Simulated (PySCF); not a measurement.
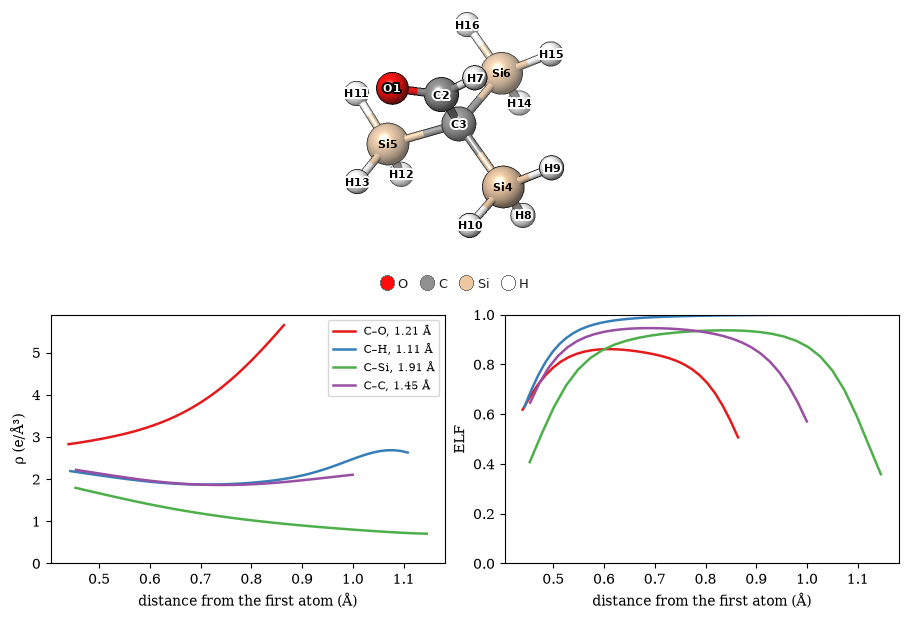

C2H10OSi3 (SMILES O=CC([SiH3])([SiH3])[SiH3]). Electron density and ELF along straight lines between neighbouring atoms. The curves leave out the atomic cores. The structure is drawn too.

Geometry: GFN2-xTB.

Method: PySCF 2.14.0, PBE0/pcSseg-1, SCF density, gas phase, non-relativistic.

Input file:

```
{"job": {"kind": "nmr", "xc": "PBE0", "basis": "pcSseg-1"}, "charge": 0, "multiplicity": 1}
O     -0.725808    -2.023652     1.185853
C      0.045649    -1.088302     1.162801
C      0.015643    -0.088200     0.107933
Si     1.707444    -0.102915    -0.776598
Si    -1.433424    -0.706437    -0.993020
Si    -0.312240     1.617956     0.899482
H      0.805036    -0.974138     1.961364
H      1.706397     0.937253    -1.803399
H      2.771516     0.159625     0.197535
H      1.936155    -1.414433    -1.384394
H     -2.676023    -0.686552    -0.230628
H     -1.544387     0.250564    -2.104434
H     -1.123252    -2.022900    -1.537132
H     -0.328430     2.623444    -0.161339
H      0.745959     1.926174     1.866214
H     -1.597833     1.601458     1.598350
```

Command:

```sh
OMP_NUM_THREADS=1 python probes_run.py task.json out
```

What kind of bonding do the profiles show?

Answer. C–O (1.21 Å): ρ is about 3.3 e/Å³ halfway; the ELF peaks at about 0.85 between the atoms (a short, multiple covalent bond).
C–H (1.11 Å): the density is about 2 e/Å³ at the midpoint; the ELF climbs to about 1 towards the hydrogen, as it does in any bond to H (a covalent bond by its length).
C–Si (1.91 Å): ρ at the midpoint is about 0.84 e/Å³; the ELF peaks at about 0.95 between the atoms, as expected for a shared electron pair.
C–C (1.45 Å): the density is about 1.9 e/Å³ at the midpoint; the ELF peaks at about 0.95 between the atoms (a covalent bond).

The PBE0/pcSseg-1 NMR shielding run behind this (16 atoms in its input) took 30 s of wall time on one thread of Intel Xeon Platinum 8488C, with a peak memory of 0.81 GiB. The host was shared with other jobs, which can slow a run.
